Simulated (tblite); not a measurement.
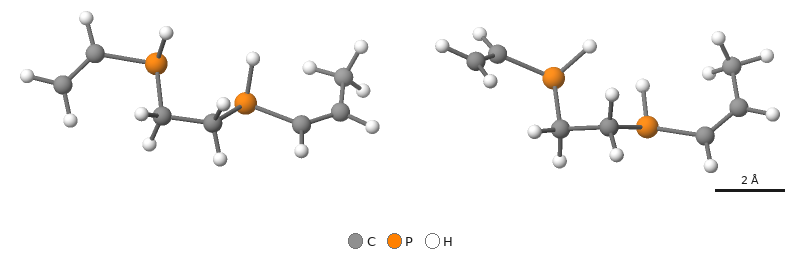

Two geometries of C7H14P2, drawn at one scale. One is the start of a relaxation, the other its converged end. A ball-and-stick model, seen from a free direction.

The calculation used GFN2-xTB geometry optimisation, gas phase in tblite. 

Question: Which one is relaxed?

Answer: The left one is the relaxed one. Over 196 geometry steps the energy falls by 38.0 kcal/mol. The largest move after the best rigid fit is that of an H atom, 2.02 Å. By element the largest moves are H 2.02 Å, C 1.18 Å, P 0.72 Å. Near-neighbour distances that change, for instance: P–P 3.100 → 2.870 Å, H–P 1.457 → 1.405 Å, C–H 1.133 → 1.089 Å, C–C 1.341 → 1.324 Å. Among the angles between lasting bonds that change: C–P–H 113.3° → 95.2°, C–P–H 110.7° → 94.2°, C–P–H 111.7° → 96.1°. Groups turn about C–P by about 50°, C–P by about 45°, C–P by about 45°.

Cost: the GFN2-xTB geometry optimisation behind this (23 atoms in its input) took 1.9 s of wall time on one thread of Arm Neoverse V1, with a peak memory of 0.18 GiB. The host was shared with other jobs, which can slow a run.
